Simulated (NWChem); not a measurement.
**Run report: SiH₂S, single-point calculation (part 1 of 2)**

SiH₂S, SMILES [SiH]S, computed with SOGGA11/LANL2DZ, RKS, core potentials LANL2DZ (NWChem 7.3.0).

The geometry comes from this level: PBE0-D4/def2-TZVP.

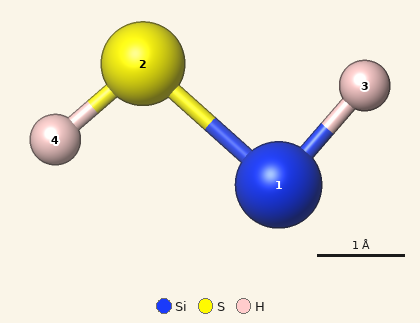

The input geometry (ball-and-stick view, seen on its broad side; atoms are numbered from 1 in the order of the input). Bond lengths as drawn: H–S 1.35 Å, H–Si 1.52 Å and S–Si 2.12 Å.

Key numbers

| quantity | value |
| --- | --- |
| outcome | converged |
| total energy | −15.175619 hartree |
| basis functions | 20 |
| HOMO | −5.74 eV |
| LUMO | −3.52 eV |
| dipole moment | 0.74 D |
| hardware | 1 thread of Intel Xeon @ 2.80GHz (Skylake/Cascade Lake), 24 GiB of memory available, shared host |
| wall time | 4.5 s |
| peak memory | 0.12 GiB |

The input
```
echo
start test
title "H2SSi SOGGA11"
memory total 2200 mb

geometry noautosym nocenter noautoz
  Si      -0.262800      -1.074400       0.161100
  S        0.190500       0.958800      -0.206600
  H        1.017500      -1.190800       0.981400
  H       -0.889700       1.246000      -0.956200
end

basis spherical bse
  * library LANL2DZ
end

ecp bse
  Si library LANL2DZ
  S library LANL2DZ
end

basis "cd basis" spherical
  * library "weigend coulomb fitting"
end

dft
  xc sogga11
  mult 1
  grid xfine
  convergence energy 1e-07
  print medium
end

task dft energy
```

Launch command:
```bash
nwchem test.nw > test.out
```

What the program printed
```
============================== echo of input deck ==============================
echo
start test
title "H2SSi SOGGA11"
memory total 2200 mb

geometry noautosym nocenter noautoz
  Si      -0.262800      -1.074400       0.161100
  S        0.190500       0.958800      -0.206600
  H        1.017500      -1.190800       0.981400
  H       -0.889700       1.246000      -0.956200
end

basis spherical bse
  * library LANL2DZ
end

ecp bse
  Si library LANL2DZ
  S library LANL2DZ
end

basis "cd basis" spherical
  * library "weigend coulomb fitting"
end

dft
  xc sogga11
  mult 1
  grid xfine
  convergence energy 1e-07
  print medium
end

task dft energy
================================================================================

             Northwest Computational Chemistry Package (NWChem) 7.3.0
             --------------------------------------------------------

           Job information
           ---------------

    nwchem branch   = 7.3.0
    use scalapack   = T
    input           = test.nw
    prefix          = test.
    data base       = ./test.db
    status          = startup
    nproc           =        1

           Memory information
           ------------------

    heap     =     72089598 doubles =      550.0 Mbytes
    stack    =     72089595 doubles =      550.0 Mbytes
    global   =    144179200 doubles =     1100.0 Mbytes (distinct from heap & stack)
    total    =    288358393 doubles =     2200.0 Mbytes
    verify   = yes
    hardfail = no

           Directory information
           ---------------------

  0 permanent = .
  0 scratch   = .

                                NWChem Input Module
                                -------------------

                                   H2SSi SOGGA11
                                   -------------

 Scaling coordinates for geometry "geometry" by  1.889725989
 (inverse scale =  0.529177249)

                             Geometry "geometry" -> ""
                             -------------------------

 Output coordinates in angstroms (scale by  1.889725989 to convert to a.u.)

  No.       Tag          Charge          X              Y              Z
 ---- ---------------- ---------- -------------- -------------- --------------
    1 Si                  14.0000    -0.26280000    -1.07440000     0.16110000
    2 S                   16.0000     0.19050000     0.95880000    -0.20660000
    3 H                    1.0000     1.01750000    -1.19080000     0.98140000
    4 H                    1.0000    -0.88970000     1.24600000    -0.95620000

      Atomic Mass
      -----------

      Si                27.976930
      S                 31.972070
      H                  1.007825

 Effective nuclear repulsion energy (a.u.)      73.3930832533

            Nuclear Dipole moment (a.u.)
            ----------------------------
        X                 Y               Z
 ---------------- ---------------- ----------------
    -0.9512880627     0.6697188904    -1.9369691383

            XYZ format geometry
            -------------------
     4
 geometry
 Si                   -0.26280000    -1.07440000     0.16110000
 S                     0.19050000     0.95880000    -0.20660000
 H                     1.01750000    -1.19080000     0.98140000
 H                    -0.88970000     1.24600000    -0.95620000

 ==============================================================================
                                internuclear distances
 ------------------------------------------------------------------------------
       center one      |      center two      | atomic units |  angstroms
 ------------------------------------------------------------------------------
    2 S                |   1 Si               |     3.99738  |     2.11532
    3 H                |   1 Si               |     2.88182  |     1.52499
    4 H                |   2 S                |     2.54322  |     1.34581
 ------------------------------------------------------------------------------
                         number of included internuclear distances:          3
 ==============================================================================

 ==============================================================================
                                 internuclear angles
 ------------------------------------------------------------------------------
        center 1       |       center 2       |       center 3       |  degrees
 ------------------------------------------------------------------------------
    2 S                |   1 Si               |   3 H                |    89.25
    1 Si               |   2 S                |   4 H                |    97.47
 ------------------------------------------------------------------------------
                            number of included internuclear angles:          2
 ==============================================================================

 Summary of "ao basis" -> "" (spherical)
 ------------------------------------------------------------------------------
       Tag                 Description            Shells   Functions and Types
 ---------------- ------------------------------  ------  ---------------------
 *                          LANL2DZ                   on all atoms

                 ECP       "ecp basis" -> "" (cartesian)
                -----
  [basis functions not shown]

 Summary of "cd basis" -> "" (spherical)
 ------------------------------------------------------------------------------
       Tag                 Description            Shells   Functions and Types
 ---------------- ------------------------------  ------  ---------------------
 *                  weigend coulomb fitting           on all atoms

                                 NWChem DFT Module
                                 -----------------

                                   H2SSi SOGGA11

                      Basis "ao basis" -> "ao basis" (spherical)
                      -----
  [basis functions not shown]

 Summary of "ao basis" -> "ao basis" (spherical)
 ------------------------------------------------------------------------------
       Tag                 Description            Shells   Functions and Types
 ---------------- ------------------------------  ------  ---------------------
 Si                         LANL2DZ                  4        8   2s2p
 S                          LANL2DZ                  4        8   2s2p
 H                          LANL2DZ                  2        2   2s

                      Basis "cd basis" -> "cd basis" (spherical)
                      -----
  [basis functions not shown]

 Summary of "cd basis" -> "cd basis" (spherical)
 ------------------------------------------------------------------------------
       Tag                 Description            Shells   Functions and Types
 ---------------- ------------------------------  ------  ---------------------
 Si                 weigend coulomb fitting         17       51   8s4p3d1f1g
 S                  weigend coulomb fitting         17       51   8s4p3d1f1g
 H                  weigend coulomb fitting          5       11   3s1p1d

 Summary of "ao basis" -> "ao basis" (spherical)
 ------------------------------------------------------------------------------
       Tag                 Description            Shells   Functions and Types
 ---------------- ------------------------------  ------  ---------------------
 Si                         LANL2DZ                  4        8   2s2p
 S                          LANL2DZ                  4        8   2s2p
 H                          LANL2DZ                  2        2   2s

  Caching 1-el integrals

            General Information
            -------------------
          SCF calculation type: DFT
          Wavefunction type:  closed shell.
          No. of atoms     :     4
          No. of electrons :    12
           Alpha electrons :     6
            Beta electrons :     6
          Charge           :     0
          Spin multiplicity:     1
          Use of symmetry is: off; symmetry adaption is: off
          Maximum number of iterations:  50
          AO basis - number of functions:    20
                     number of shells:    12
          A Charge density fitting basis will be used.
          CD basis - number of functions:   124
                     number of shells:    44
          Convergence on energy requested:  1.00D-07
          Convergence on density requested:  1.00D-05
          Convergence on gradient requested:  5.00D-04

              XC Information
              --------------
                      SOGGA11 Method XC Functional
                       SOGGA11 gradient correction  1.000
                     SOGGA11 Correlation Potential  1.000

             Grid Information
             ----------------
          Grid used for XC integration:  xfine
          Radial quadrature: Mura-Knowles
          Angular quadrature: Lebedev.
          Tag              B.-S. Rad. Rad. Pts. Rad. Cut. Ang. Pts.
          ---              ---------- --------- --------- ---------
          Si                  1.10      125           8.0      1454
          S                   1.00      125           9.0      1454
          H                   0.35      100          10.0      1202
          Grid pruning is: on
          Number of quadrature shells:   450
          Spatial weights used:  Erf1

          Convergence Information
          -----------------------
          Convergence aids based upon iterative change in
          total energy or number of iterations.
          Levelshifting, if invoked, occurs when the
          HOMO/LUMO gap drops below (HL_TOL):  1.00D-02
          DIIS, if invoked, will attempt to extrapolate
          using up to (NFOCK): 10 stored Fock matrices.

                    Damping( 0%)  Levelshifting(0.5)       DIIS
                  --------------- ------------------- ---------------
          dE  on:    start            ASAP                start
          dE off:    2 iters         50 iters            50 iters

      Screening Tolerance Information
      -------------------------------
          Density screening/tol_rho:  1.00D-10
          AO Gaussian exp screening on grid/accAOfunc:  16
          CD Gaussian exp screening on grid/accCDfunc:  20
          XC Gaussian exp screening on grid/accXCfunc:  20
          Schwarz screening/accCoul:  1.00D-08

      Superposition of Atomic Density Guess
      -------------------------------------

 Sum of atomic energies:         -16.89385881

      Non-variational initial energy
      ------------------------------

 Total energy =     -14.489628
 1-e energy   =     -46.175224
 2-e energy   =      19.765748
 HOMO         =      -0.230079
 LUMO         =      -0.057627

   Time after variat. SCF:      0.1

      3 Center 2 Electron Integral Information
      ----------------------------------------
          Maximum number of 3-center 2e- integrals is:           49600.
            This is reduced with Schwarz screening to:           33232.
            Incore requires a per proc buffer size of:           33233.
          Minimum dble words available (all nodes) is:       144170364
                   This is reduced (for later use) to:       143874075
                      proc 0 Suggested buffer size is:           33233
                         Max Suggested buffer size is:           33233
                              no. integral batches is:            1000

           0.033 MW buffer allocated for incore 3-center
          2e- integral storage on stack.
   Time prior to 1st pass:      0.1

 Grid_pts file          = ./test.gridpts.0
 Record size in doubles =  12289        No. of grid_pts per rec  =   3070
 Max. records in memory =    236        Max. recs in file   = *********
```
